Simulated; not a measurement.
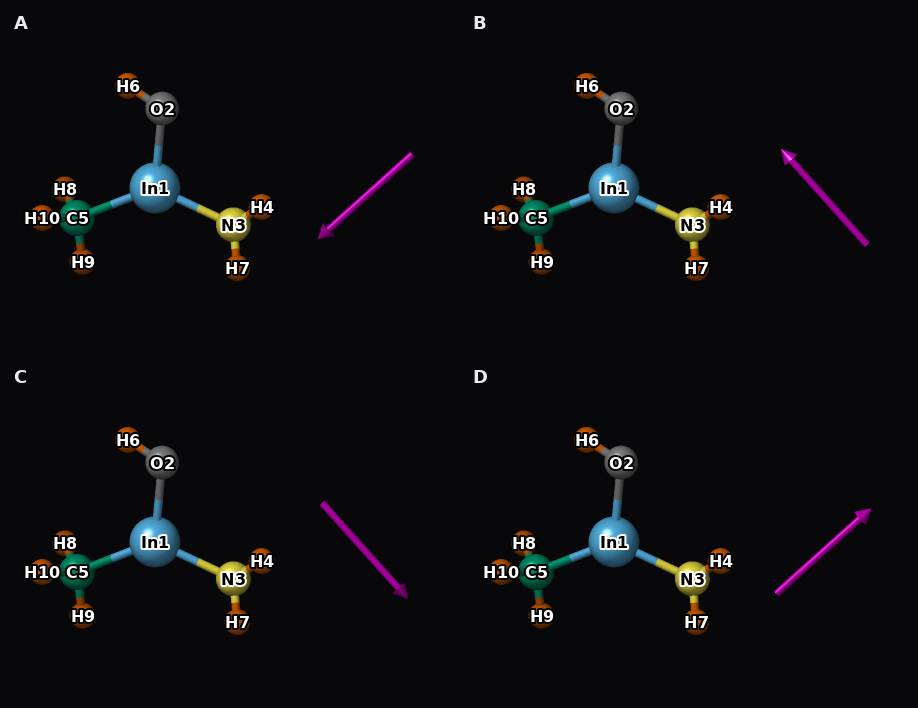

The same molecule four times, each with an arrow. The geometry was computed by an optimisation with PBE0-D4/def2-TZVP. Level of theory: RKS PBE0-D4/def2-TZVP, core potentials on In.

Which arrow points along the dipole moment, from the negative to the positive end?

A. The dipole moment is 2.68 D; it points from the side of H4 to the side of H9 (the outermost atoms at the two ends).

Time and hardware: the PBE0-D4/def2-TZVP vibrational analysis behind this (10 atoms in its input) took 1.9 min of wall time on 4 threads of Arm Neoverse V1. The host was shared, so the time is rough. The program was a development build.
